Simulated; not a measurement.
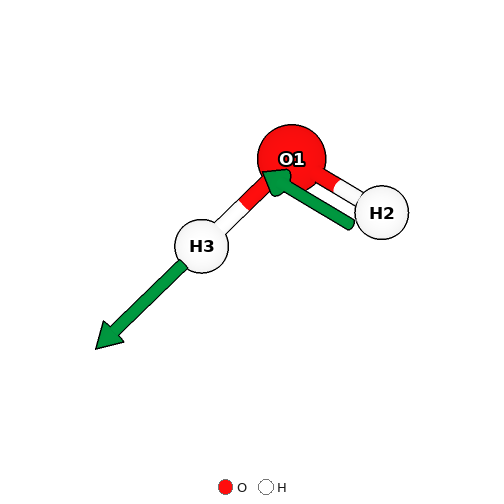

The arrows show one normal mode. Harmonic vibrations computed with RKS PBE0-D4/def2-TZVP at a stationary point of the same level.

Question: What kind of motion is it?

Answer: Mostly out-of-phase stretching of 2 O–H bonds.

Question: At what wavenumber does it lie?

Answer: 3960 cm⁻¹; it is mode 3 of 3 counted from the lowest.

The PBE0-D4/def2-TZVP vibrational analysis behind this (3 atoms in its input) needed 0.7 s of wall time on 8 threads of Arm Neoverse V1. The host was shared with other jobs. The program was a development build.
